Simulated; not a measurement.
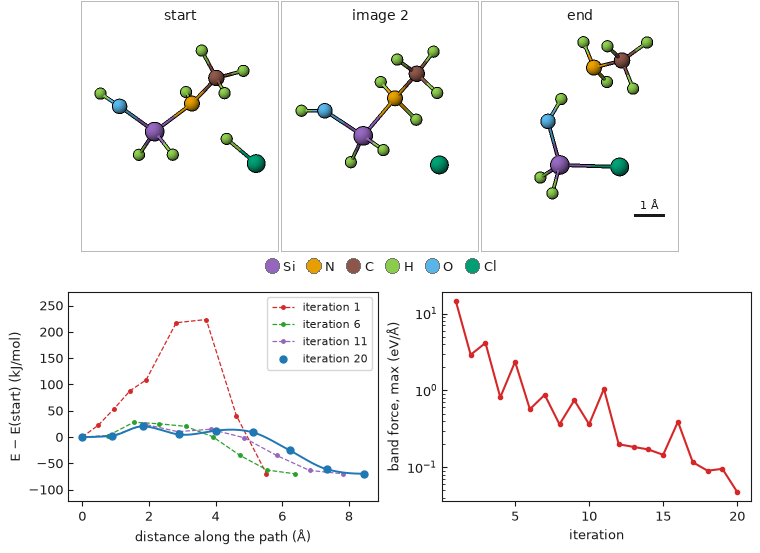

NEB run on CH8ClNOSi. Images are numbered from 0 (start) to 8 (end). The plot follows the band through its iterations. A ball-and-stick model, seen at a tilt.

The calculation used RKS B3LYP-D4/def2-SVP. Run with 7 movable images; climbing image; force threshold 0.05 eV/Å; iteration limit 60; starting path through a guess of the saddle point.

How did the profile develop, and is the result final?

The run is converged, with reservations. The band converged in 20 iterations. The largest component of the band force went from 14 to 0.048 eV/Å. The climbing image converged on the top of the path. Its vibrational analysis gives one imaginary mode (95i cm⁻¹), as a transition state must have. The first iteration put the highest image at 223.4 kJ/mol. The highest point, image 2, lies 20.3 kJ/mol above the start and 90.0 kJ/mol above the end; the end is at −69.7 kJ/mol relative to the start. The profile has 2 maxima (images 2, 4) with a dip at image 3 (+4.8 kJ/mol), so the process runs in steps.

Wall times: B3LYP-D4/def2-SVP vibrational analysis, 90 s; B3LYP-D4/def2-SVP path search (13 atoms), 4.1 min. They ran on 2 threads of AMD EPYC 9R45 (Zen 5). This isn't a like-for-like benchmark. The hosts were shared with other jobs. The program was a development build.
